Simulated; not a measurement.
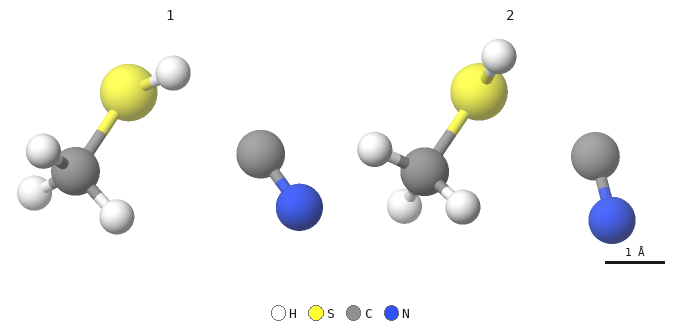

Two geometries of C$_{2}$H$_{4}$NS (multiplicity 2) (started from a transition state, displaced along its imaginary mode), drawn at one scale. One is the start of a relaxation, the other its converged end. Style: ball-and-stick. Shown face on.

The calculation used an electronic-structure code, UKS PBE0-D4/def2-TZVP. Set-up: force threshold 0.005 eV/Å; at most 200 steps.

Q: Which geometry has the lower energy?

A: Structure 2 is the relaxed one. The N atom moves most after the best rigid fit: 0.59 Å. Largest moves by element: N 0.59 Å, H 0.56 Å, C 0.23 Å, S 0.21 Å. Near-neighbour distances that change, for instance: C–S 2.553 → 2.289 Å, H–S 1.318 → 1.342 Å, C–N 1.172 → 1.163 Å, C–S 1.803 → 1.797 Å. Over 12 accepted moves (14 points after the start) the energy falls by 26.9 kJ/mol. The largest force component goes from 1.3 to 0.0021 eV/Å. The line search rejected the trial steps at points 7, 10 of the run, counted from 0. The run took about 2 core-minutes on a shared host.
